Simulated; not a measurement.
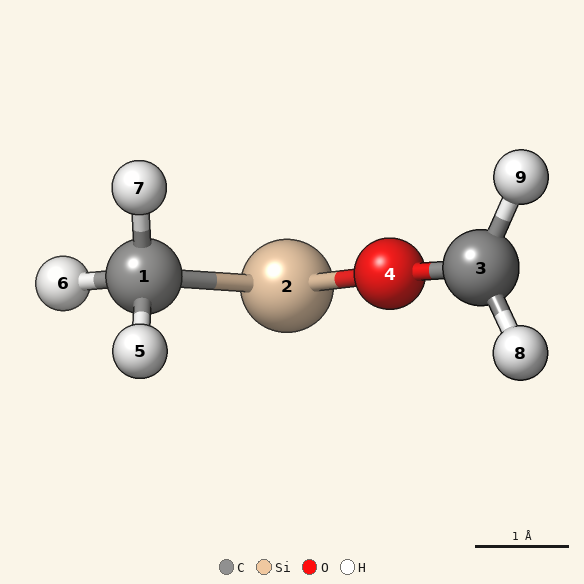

The species has charge +1 and is a spin singlet. The geometry was computed by an optimisation with PBE0-D4/def2-TZVP. No frequency run is at hand to confirm it as a minimum.

Give the bond lengths.

```csv
bond,length (Å)
C1–Si2,1.857
C1–H5,1.096
C1–H6,1.093
C1–H7,1.097
Si2–O4,1.772
C3–O4,1.230
C3–H8,1.093
C3–H9,1.093
```

Time and hardware: the PBE0-D4/def2-TZVP run behind this (9 atoms in its input) took 45 s of wall time on 2 threads of Arm Neoverse V1. The host was shared, so the time is rough. The program was a development build.
